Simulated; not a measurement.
# What passes: Zr chain with CO on top of one atom

The transmission of a Zr chain with CO on top of one atom, at zero bias (PBE). The grey steps count the channels that the perfect lead has open at each energy, the most that could pass. The atoms stand where they were built, without relaxation. Both spins are treated alike.

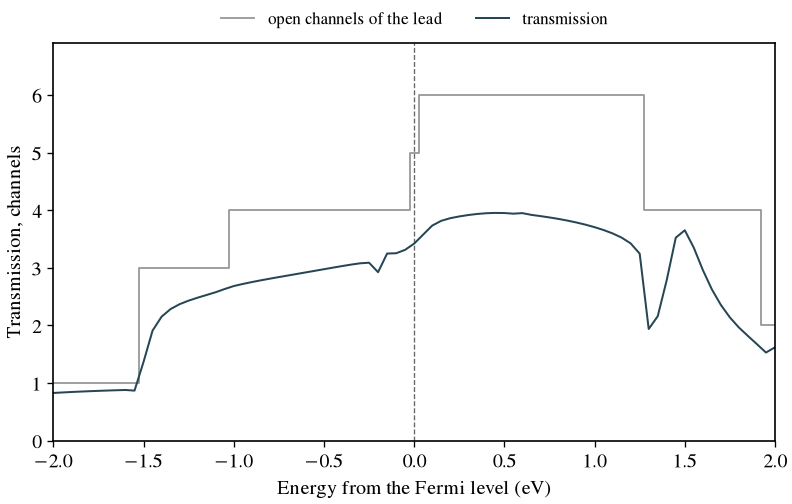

At the Fermi level the lead offers five channels for each spin, of which 3.42 get through. That makes a conductance of 3.42 G₀ (G₀ = 2e²/h). The leads are straight, evenly spaced chains, which a free chain of such atoms needn't be.

Values given without a source come from calculations.

Cost of the run (SCF and transmission, PBE, Zr13CO, 15 atoms, k-mesh 1×1×3, cutoff 420 eV): 50 min of wall time on 2 threads of Arm Neoverse V2, shared host.
